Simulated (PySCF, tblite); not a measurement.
**C₅H₉F₃SeSi: geometry, infrared bands and NMR shifts**

Wanted: the infrared bands and NMR shifts of C₅H₉F₃SeSi (`FC(F)(F)[C@@H]1C[SiH2]C[C@H]1[SeH]`), by calculation.

Computed with tblite 0.8.0 and PySCF 2.14.0, with density-fitted response routines of our own, on a single molecule in the gas phase. Atoms count from 0, in the outputs and in this text.

## Step 1: Starting geometry

19 atoms, charge 0, multiplicity 1; geometry from: force field or distance geometry start.

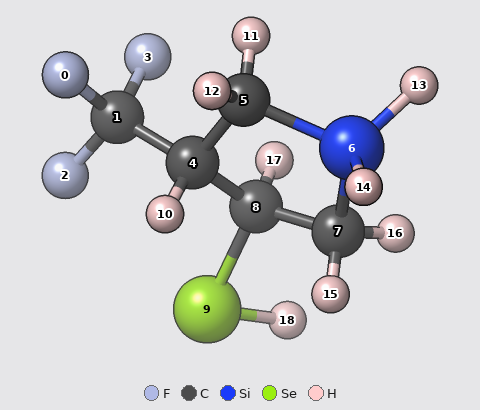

As it starts; fluorine light blue, carbon dark grey, silicon blue, selenium green, hydrogen pink, atoms numbered.

## Step 2: Relaxing the molecule with GFN2-xTB

The job: settings as JSON, then the geometry in Å.

```
{"job": {"kind": "relax", "xc": "GFN2-xTB", "basis": "xTB"}, "charge": 0, "multiplicity": 1}
F      2.998400     0.227500     1.042100
C      1.955700    -0.659700     0.796500
F      2.492100    -1.755800     0.135200
F      1.452800    -1.084100     2.013000
C      0.860100     0.015200    -0.028500
C      0.388600     1.323500     0.623000
Si    -1.305400     1.634800    -0.036800
C     -1.516600    -0.023200    -0.811000
C     -0.373200    -0.889100    -0.268600
Se    -0.006600    -2.345500    -1.515700
H      1.292600     0.272700    -1.030500
H      0.315000     1.212900     1.730600
H      1.065300     2.169600     0.384600
H     -2.258800     1.841800     1.060200
H     -1.314400     2.704400    -1.045500
H     -1.438100     0.095900    -1.903500
H     -2.510600    -0.459900    -0.555700
H     -0.703300    -1.336900     0.697100
H     -1.403300    -2.934700    -1.293800
```

The run is started by

```console
$ OMP_NUM_THREADS=1 python probes_run.py task.json out
```

One launch serves the whole session: the jobs run in the order shown.

The log of the run:

```text
step      E/eV     max force
  0    -935.86226    2.063
  1    -936.10480    0.962
  2    -936.19703    0.727
  3    -936.22821    0.355
  4    -936.25165    0.380
  5    -936.26672    0.354
  6    -936.28137    0.273
  7    -936.28961    0.210
  8    -936.29559    0.158
  9    -936.30046    0.221
 10    -936.30544    0.201
 11    -936.31016    0.167
 12    -936.31427    0.144
 13    -936.31719    0.137
 14    -936.31914    0.134
 15    -936.32086    0.102
 16    -936.32298    0.127
 17    -936.32556    0.168
 18    -936.32795    0.176
 19    -936.32965    0.133
 20    -936.33085    0.081
 21    -936.33210    0.098
 22    -936.33371    0.105
 23    -936.33538    0.090
 24    -936.33687    0.113
 25    -936.33860    0.111
 26    -936.34061    0.132
 27    -936.34246    0.111
 28    -936.34388    0.076
 29    -936.34489    0.067
 30    -936.34568    0.073
 31    -936.34635    0.067
 32    -936.34689    0.088
 33    -936.34746    0.062
 34    -936.34806    0.060
 35    -936.34862    0.062
 36    -936.34894    0.036
 37    -936.34922    0.040
 38    -936.34940    0.035
 39    -936.34957    0.039
 40    -936.34970    0.028
 41    -936.34980    0.026
 42    -936.34988    0.022
 43    -936.34996    0.023
 44    -936.35002    0.018
 45    -936.35006    0.015
 46    -936.35010    0.014
 47    -936.35013    0.014
 48    -936.35016    0.012
 49    -936.35018    0.014
 50    -936.35021    0.016
 51    -936.35024    0.017
 52    -936.35028    0.015
 53    -936.35031    0.013
 54    -936.35034    0.016
 55    -936.35038    0.016
 56    -936.35043    0.018
 57    -936.35048    0.021
 58    -936.35053    0.019
 59    -936.35058    0.017
 60    -936.35063    0.018
 61    -936.35067    0.016
 62    -936.35071    0.015
 63    -936.35074    0.013
 64    -936.35076    0.012
 65    -936.35079    0.012
 66    -936.35081    0.009
```

Along the way: (not every step is listed)

```
step  energy from step 0 (eV)  largest force (eV/Å)
   0                   0.0000                2.0632
   1                  -0.2425                0.9621
   2                  -0.3348                0.7269
   3                  -0.3659                0.3549
   4                  -0.3894                0.3801
   5                  -0.4045                0.3544
   6                  -0.4191                0.2729
   7                  -0.4274                0.2098
   8                  -0.4333                0.1579
  13                  -0.4549                0.1372
  18                  -0.4657                0.1757
  23                  -0.4731                0.0905
  28                  -0.4816                0.0757
  33                  -0.4852                0.0622
  38                  -0.4871                0.0345
  43                  -0.4877                0.0230
  48                  -0.4879                0.0124
  53                  -0.4881                0.0128
  58                  -0.4883                0.0194
  61                  -0.4884                0.0164
  62                  -0.4885                0.0146
  63                  -0.4885                0.0128
  64                  -0.4885                0.0117
  65                  -0.4885                0.0121
  66                  -0.4886                0.0095
```

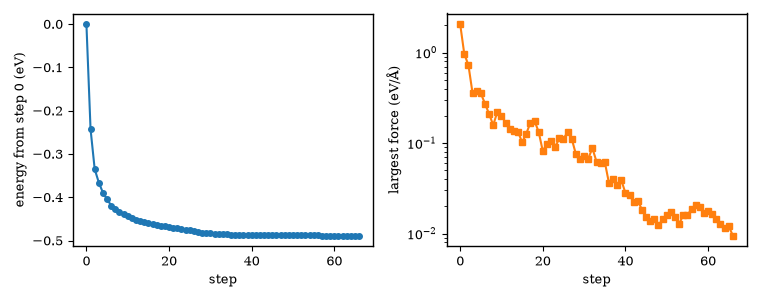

Energy and largest force along the relaxation.

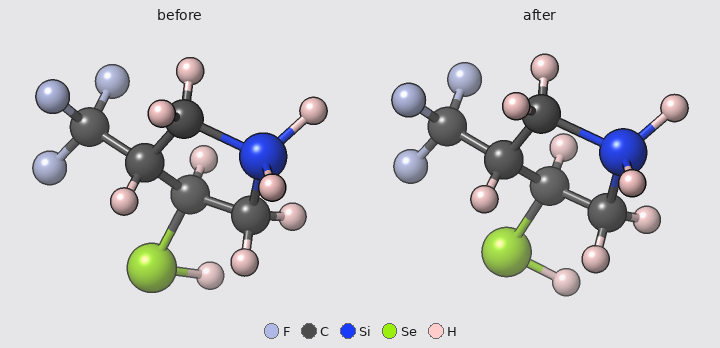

The geometry before (left) and after (right).

Close pairs (by a distance rule), those that changed most:

```
   bond  before (Å)  after (Å)  change (Å)
Se9–H18       1.532      1.451      -0.081
 Si6–C7       1.842      1.912      +0.070
 C5–Si6       1.844      1.910      +0.065
 C8–Se9       1.952      2.003      +0.051
  F0–C1       1.391      1.343      -0.048
  C1–F2       1.388      1.345      -0.043
  C1–F3       1.383      1.341      -0.042
 C7–H16       1.115      1.089      -0.027
```

The end geometry stands in the next job.

## Step 3: Harmonic vibrations with GFN2-xTB

The job: settings as JSON, then the geometry in Å.

```
{"job": {"kind": "ir", "xc": "GFN2-xTB", "basis": "xTB"}, "charge": 0, "multiplicity": 1}
F      2.995880     0.163943     0.909212
C      1.940416    -0.646516     0.730203
F      2.409721    -1.737726     0.099512
F      1.560938    -1.048670     1.952218
C      0.821854     0.031628    -0.036020
C      0.391057     1.326256     0.658292
Si    -1.357235     1.676562    -0.026129
C     -1.511319    -0.055738    -0.820329
C     -0.407911    -0.865778    -0.158363
Se     0.026401    -2.526125    -1.191041
H      1.215884     0.246977    -1.035751
H      0.358803     1.160017     1.735969
H      1.117986     2.115812     0.480998
H     -2.330514     1.894790     1.041986
H     -1.365108     2.740903    -1.027795
H     -1.329775     0.002632    -1.895372
H     -2.478206    -0.536931    -0.684062
H     -0.714384    -1.193255     0.840446
H     -1.354294    -2.739532    -1.581435
```

The log of the run:

```text
mode    cm-1     km/mol
  1      42.3      0.05
  2      87.2      0.88
  3     100.2      1.03
  4     121.1      1.88
  5     189.3      1.02
  6     197.3      4.86
  7     202.2      5.20
  8     236.6      0.02
  9     301.6     18.83
 10     373.3      1.27
 11     378.6      6.55
 12     430.9      2.40
 13     468.7     37.58
 14     493.8     15.84
 15     512.0      1.05
 16     521.1      3.40
 17     613.8     19.80
 18     644.8    136.40
 19     655.2     30.02
 20     716.3     27.16
 21     745.5      4.92
 22     756.3     77.46
 23     761.7    235.46
 24     783.5     57.08
 25     806.7    122.08
 26     853.4     51.95
 27     959.1     12.78
 28    1032.2     83.42
 29    1043.1    157.54
 30    1056.0    202.35
 31    1097.8     32.81
 32    1113.9     39.78
 33    1130.3     23.51
 34    1190.2    127.76
 35    1199.0     40.34
 36    1216.4     98.05
 37    1226.8     24.79
 38    1265.3     19.81
 39    1299.0      2.70
 40    1328.3     11.45
 41    1470.7      1.87
 42    1475.2      7.54
 43    2033.2    385.32
 44    2288.0    212.96
 45    2289.8    353.50
 46    2922.1     12.65
 47    2940.8     18.11
 48    2971.4     18.73
 49    2989.2     23.51
 50    3009.5     10.74
 51    3021.5     14.86
```

Which atoms move in the most intense modes:

```csv
cm⁻¹,km/mol,atoms
645,136.4,"H14 35 %, H13 31 %, C8 15 %"
762,235.5,"H13 30 %, H14 28 %, Si6 15 %, C5 10 %"
1043,157.5,"C1 45 %, F2 15 %"
1056,202.3,"C1 46 %, F0 11 %"
1190,127.8,"C1 57 %, H10 11 %"
2033,385.3,H18 99 %
2288,213.0,H14 89 %
2290,353.5,H13 88 %
```

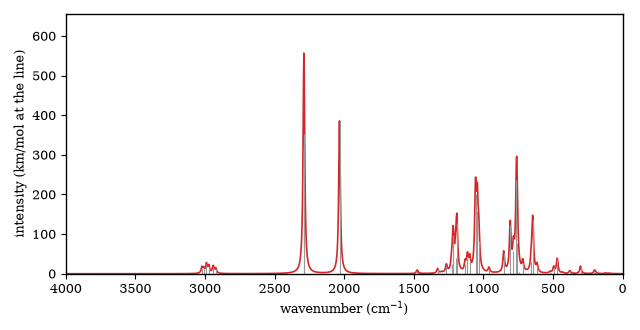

The infrared spectrum from these modes, unscaled. Lines are broadened to a width of 14 cm⁻¹ (Lorentzian).

## Step 4: Nuclear shieldings: PBE0/pcSseg-1

The job, as its differences from that of step 3:

```diff
@@ -1,2 +1,2 @@
-{"job": {"kind": "ir", "xc": "GFN2-xTB", "basis": "xTB"}, "charge": 0, "multiplicity": 1}
+{"job": {"kind": "nmr", "xc": "PBE0", "basis": "pcSseg-1"}, "charge": 0, "multiplicity": 1}
 F      2.995880     0.163943     0.909212
```

Level: GIAO PBE0/pcSseg-1 NMR shielding, non-relativistic, gas phase.

The log of the run:

```text
coarse grid: 77792 points
cycle   1  E = -3185.1565719527  dE =  3.873e-01  |g| = 1.109e+00  |ddm| = 4.066e+00
cycle   2  E = -3185.0361800107  dE =  1.204e-01  |g| = 1.349e+00  |ddm| = 1.178e+00
cycle   3  E = -3185.3087220711  dE = -2.725e-01  |g| = 1.705e-01  |ddm| = 7.644e-01
cycle   4  E = -3185.3125777701  dE = -3.856e-03  |g| = 4.433e-02  |ddm| = 1.276e-01
cycle   5  E = -3185.3128854613  dE = -3.077e-04  |g| = 1.390e-02  |ddm| = 4.568e-02
cycle   6  E = -3185.3129320795  dE = -4.662e-05  |g| = 2.532e-03  |ddm| = 1.592e-02
cycle   7  E = -3185.3129333547  dE = -1.275e-06  |g| = 1.282e-03  |ddm| = 3.827e-03
final grid: 164200 points
cycle   8  E = -3185.3128332755  dE =  4.278e-07  |g| = 1.977e-03  |ddm| = 3.868e-03
cycle   9  E = -3185.3128317835  dE =  1.492e-06  |g| = 3.142e-03  |ddm| = 4.949e-03
cycle  10  E = -3185.3128342231  dE = -2.440e-06  |g| = 1.380e-04  |ddm| = 3.114e-03
cycle  11  E = -3185.3128342277  dE = -4.661e-09  |g| = 1.665e-05  |ddm| = 1.493e-04
cycle  12  E = -3185.3128342278  dE = -5.184e-11  |g| = 6.530e-06  |ddm| = 1.953e-05
converged SCF energy = -3185.3128342278

GIAO shielding tensors (ppm)
atom      isotropic    diamagn.    paramagn.     s11        s22        s33       span
  0 F      252.833     472.210    -219.376    164.542    254.000    339.958    175.416
  1 C       50.115     244.133    -194.017     42.070     49.727     58.549     16.479
  2 F      250.491     474.001    -223.510    168.293    255.821    327.357    159.064
  3 F      275.364     475.094    -199.730    190.566    284.382    351.143    160.577
  4 C      132.517     252.455    -119.939    112.353    132.187    153.010     40.657
  5 C      176.418     251.197     -74.779    156.453    171.687    201.114     44.661
  6 Si     385.223     879.305    -494.082    339.592    388.905    427.172     87.580
  7 C      161.269     251.457     -90.188    129.776    159.315    194.716     64.940
  8 C      141.721     248.707    -106.985    110.176    149.810    165.178     55.002
  9 Se    1588.473    2997.832   -1409.359   1049.881   1463.242   2252.296   1202.415
 10 H       29.516      32.497      -2.982     26.931     29.330     32.285      5.354
 11 H       30.625      30.987      -0.362     25.059     29.850     36.967     11.908
 12 H       30.324      30.124       0.199     24.407     28.136     38.428     14.022
 13 H       27.434      28.445      -1.011     23.962     24.412     33.928      9.967
 14 H       27.367      28.381      -1.014     23.867     24.328     33.907     10.040
 15 H       30.313      31.329      -1.016     24.564     30.653     35.721     11.157
 16 H       30.222      30.915      -0.692     24.871     28.804     36.991     12.120
 17 H       28.345      32.504      -4.159     24.694     28.374     31.967      7.273
 18 H       29.271      30.738      -1.467     19.647     26.830     41.336     21.689
```

Wall time 2 min (1 thread of Arm Neoverse N1, shared host); peak memory 1.1 GiB.

Shifts follow as δ = σ(reference) − σ, with reference shieldings (ppm) from runs at the same level and on the same kind of geometry: 1H TMS 31.72, 13C TMS 186.9, 29Si TMS 349.2, 19F CFCl3 170.9, 77Se Me2Se 1758. The references are single molecules in the gas phase, so shifts against H2O, NH3, PH3, H3PO4 or CFCl3 are not on the usual liquid scales and can be off by tens of ppm. Atoms listed in one row are averaged.

```
     atoms                                                environment  σ (ppm)  δ (ppm)
        C1                                                 CF3 carbon     50.1    136.8
        C4                                           sp3 CH in a ring    132.5     54.4
        C8                                        sp3 CH bonded to Se    141.7     45.2
        C7                                       sp3 CH2 bonded to Si    161.3     25.7
        C5                                       sp3 CH2 bonded to Si    176.4     10.5
       H14  hydrogen on a silicon bonded to 2 C, in a 5-membered ring    27.37     4.35
       H13  hydrogen on a silicon bonded to 2 C, in a 5-membered ring    27.43     4.28
       H17                         hydrogen on an sp3 CH bonded to Se    28.34     3.37
       H18                         hydrogen on a selenium bonded to C    29.27     2.45
       H10                            hydrogen on an sp3 CH in a ring    29.52     2.20
       H16                        hydrogen on an sp3 CH2 bonded to Si    30.22     1.49
       H15                        hydrogen on an sp3 CH2 bonded to Si    30.31     1.40
       H12                        hydrogen on an sp3 CH2 bonded to Si    30.32     1.39
       H11                        hydrogen on an sp3 CH2 bonded to Si    30.63     1.09
F0, F2, F3                                    fluorine of a CF3 group    259.6    -88.6
       Si6           silicon bonded to 2 C, 2 H, in a 5-membered ring    385.2    -36.1
       Se9                                    selenium bonded to C, H     1588      170
```

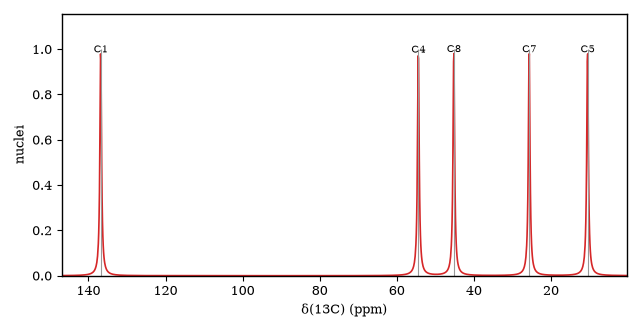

13C lines at the computed shifts, without couplings. Lines are broadened to a width of 0.51 ppm (Lorentzian).

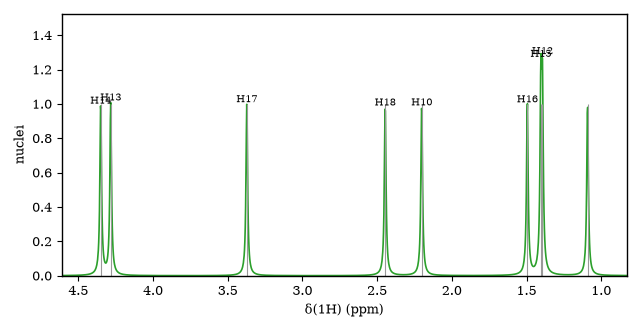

1H lines at the computed shifts, without couplings. Lines are broadened to a width of 0.01 ppm (Lorentzian).

Charges from the same density, by scheme (e):

```
     atoms  Mulliken    IAO  Hirshfeld  ESP fit
F0, F2, F3     -0.27  -0.28      -0.09    -0.09
        C1      0.89   0.80       0.26     0.21
        C4     -0.36  -0.15      -0.06    -0.05
        C5     -0.46  -0.55      -0.17    -0.18
       Si6      0.68   0.75       0.36     0.35
        C7     -0.43  -0.54      -0.17    -0.10
        C8     -0.35  -0.19      -0.04    -0.49
       Se9     -0.07  -0.01      -0.03    -0.21
```

IAO charges:

F0 -0.28; C1 0.80; F2 -0.28; F3 -0.28; C4 -0.15; C5 -0.55; Si6 0.75; C7 -0.54; C8 -0.19; Se9 -0.01; H10 0.16; H11 0.16; H12 0.16; H13 -0.12; H14 -0.12; H15 0.15; H16 0.15; H17 0.15; H18 0.04

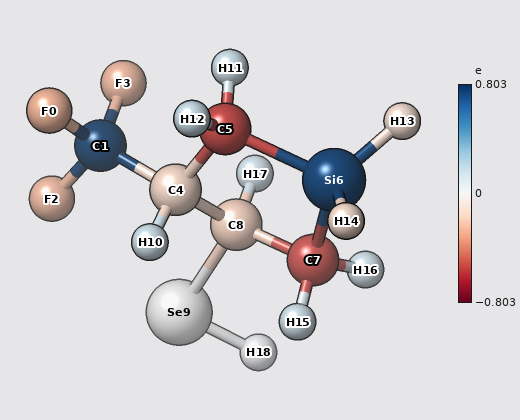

IAO charges, as colours on the atoms.

Mayer bond orders: F0–C1 1.00, C1–F2 0.98, C1–F3 0.99, C1–C4 0.99, C4–C5 0.99, C5–Si6 0.90, Si6–C7 0.89, C7–C8 1.00, C8–Se9 1.02, C8–C4 0.92.

Ring of atoms C4, C5, Si6, C7, C8: NICS(0) -5.3, NICS(1) -4.2, NICS(1)zz -0.9 ppm (means of both faces).

## Step 5: Results

| quantity | value |
| --- | --- |
| strongest single infrared mode (GFN2-xTB) | 2033 cm⁻¹, 385 km/mol |
| zero-point energy (GFN2-xTB) | 79.4 kcal/mol |
| 13C shifts against TMS (PBE0/pcSseg-1) | 136.8, 54.4, 45.2, 25.7, 10.5 ppm |
| 1H shifts against TMS (PBE0/pcSseg-1) | 4.35, 4.28, 3.37, 2.45, 2.20, 1.49, 1.40, 1.39, 1.09 ppm |
| 19F shifts against CFCl3 (PBE0/pcSseg-1, means over atoms taken as alike) | -88.6 ppm |
| 29Si shifts against TMS (PBE0/pcSseg-1) | -36.1 ppm |
| 77Se shifts against Me2Se (PBE0/pcSseg-1) | 170 ppm |

Relaxing lowered the energy by 0.489 eV in 66 steps; the close pair that moved most is Se9–H18, from 1.532 to 1.451 Å. All 51 modes are real, so the xTB geometry is a minimum. The strongest single mode, at 2033 cm⁻¹, moves mainly H18. GFN2-xTB is a fitted tight-binding method: band positions and strengths are rough. Its intensities can rank the bands wrongly. At PBE0/pcSseg-1: The largest span, 1202 ppm, is at Se9, where the paramagnetic term is -1409 ppm. Spin-orbit coupling is left out, which matters for shieldings and couplings at and beside the heavy atoms.
